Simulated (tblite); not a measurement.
# Frequency calculation, with input and output: C$_{6}$H$_{11}$BSi

- system: C$_{6}$H$_{11}$BSi
- method: GFN2-xTB harmonic vibrations, gas phase (tblite 0.8.0)

It belongs to a series of runs on one base structure; here: BH inserted into a C-C bond.

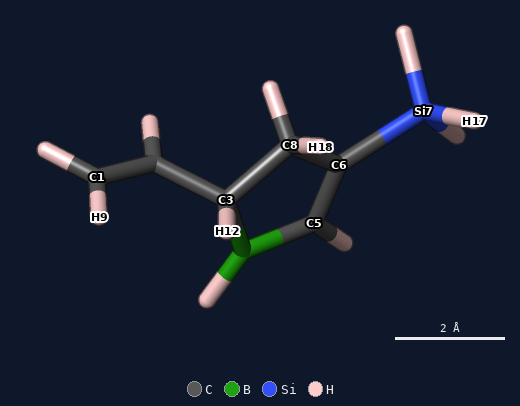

Figure 1. The structure as given in the input (stick view, seen at a tilt; atoms are numbered from 1 in the order of the input). Bond lengths as drawn: B–C 1.53 to 1.60 Å, B–H 1.17 Å, C–C 1.32 to 1.54 Å, C–H 1.08 to 1.09 Å, C–Si 1.88 Å and H–Si 1.46 to 1.47 Å.

## Input
```
{"job": {"kind": "ir", "xc": "GFN2-xTB", "basis": "xTB"}, "charge": 0, "multiplicity": 1}
C     -3.367608     0.280446    -0.250929
C     -2.085987     0.246059    -0.569688
C     -0.994880    -0.288803     0.301995
B     -0.373078    -1.648254    -0.256545
C      1.119701    -1.367401    -0.432249
C      1.413998    -0.096946    -0.078223
Si     3.108935     0.723289    -0.124021
C      0.213201     0.670672     0.383857
H     -3.725277    -0.071072     0.703499
H     -4.114598     0.654263    -0.930909
H     -1.761632     0.603509    -1.539913
H     -1.412069    -0.446442     1.301999
H     -0.967712    -2.628103    -0.474968
H      1.895734    -2.031612    -0.787614
H      3.007205     1.969345    -0.890906
H      4.073259    -0.178897    -0.752004
H      3.520933     1.029212     1.249625
H      0.371031     1.037839     1.401165
H      0.069043     1.552147    -0.246469
```

The first line tells a small driver script what to run in tblite; the rest is the geometry in Å.

Machine: 1 CPU thread, shared host.

Command:
```bash
OMP_NUM_THREADS=1 python <driver script> task.json out
```

## The program's output
```
mode    cm-1     km/mol
  1      25.3      0.09
  2      57.0      0.03
  3      70.9      0.18
  4     143.9      0.15
  5     189.9      0.14
  6     268.8      0.68
  7     319.8      1.57
  8     354.8      2.09
  9     366.5      1.70
 10     467.2      3.97
 11     535.8     54.14
 12     555.7     70.02
 13     629.6     21.07
 14     645.6      3.15
 15     711.3     58.78
 16     776.3    316.65
 17     780.2    174.05
 18     784.8    193.98
 19     812.3    103.83
 20     823.7     88.12
 21     835.3     36.69
 22     880.7     14.75
 23     899.7     14.21
 24     929.9     13.94
 25     965.3      7.03
 26    1026.6      4.85
 27    1042.5     29.54
 28    1085.4     43.64
 29    1090.3     41.97
 30    1132.4     26.07
 31    1145.6    120.38
 32    1190.4      7.21
 33    1233.2      6.34
 34    1252.3     24.97
 35    1293.0      3.11
 36    1301.9      9.05
 37    1418.7     12.90
 38    1452.9     10.04
 39    1567.1     30.86
 40    1705.6     47.19
 41    2236.8    388.97
 42    2242.0    212.02
 43    2276.1    298.90
 44    2674.5    178.04
 45    2925.3     11.46
 46    2941.9     47.14
 47    2965.5     32.53
 48    3037.9     44.16
 49    3060.7     74.14
 50    3093.3     29.56
 51    3117.5     62.64
```

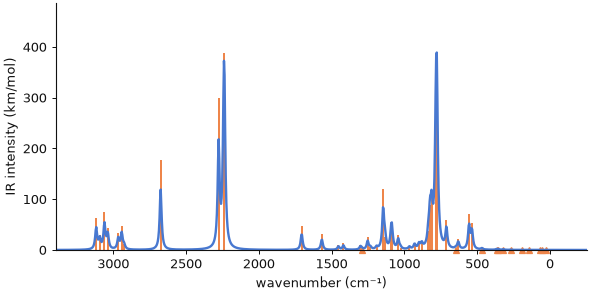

Figure 2. Harmonic infrared spectrum, unscaled: sticks (degenerate modes added up, dark ones marked on the axis) with a Lorentzian envelope of 16 cm⁻¹ full width, scaled to the tallest stick. 51 modes from 25 to 3118 cm⁻¹, none imaginary. The strongest line is at 2237 cm⁻¹ (389 km/mol).

## Results in brief

| quantity | value |
| --- | --- |
| outcome | converged |
| total energy | −580.9092 eV |
| zero-point energy | 90.5490 kcal/mol |
| wall time | 1.2 s |
| peak memory | 0.18 GiB |

Hardware used: one thread of Arm Neoverse N1. The machine was shared with other jobs.
